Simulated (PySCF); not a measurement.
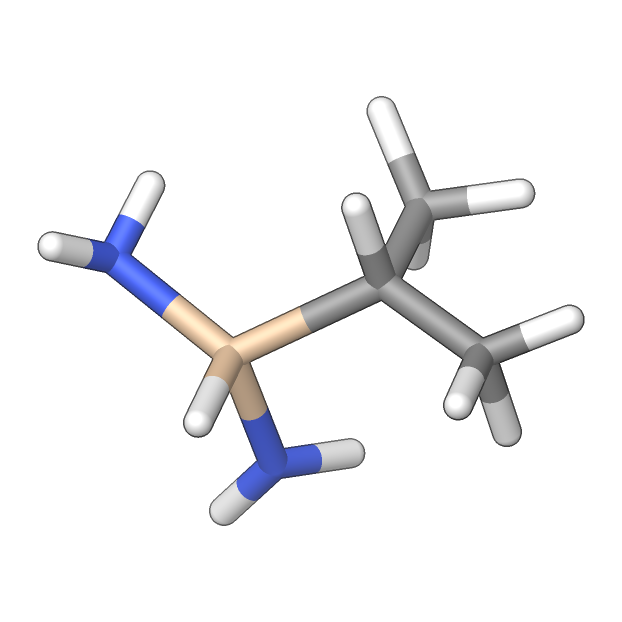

A stick model of a molecule. Every bond is drawn as one stick, whatever its order. Colours: carbon grey, silicon light orange, nitrogen blue, hydrogen white.

Geometry: a frame of a GFN2-xTB molecular-dynamics simulation, not a minimum.

Identify the structure.

Formula C3H12N2Si. Its SMILES string is `CC(C)[SiH](N)N`. It has no ring. Among its groups: Si–H bond, Si–N bond. Coordination, clear cases only: 3 C tetrahedral; 1 Si tetrahedral; 1 N trigonal pyramidal.

Run time: the PBE0/pcSseg-1 NMR shielding run behind this (18 atoms in its input) took 52 s of wall time on one thread (processor not recorded).
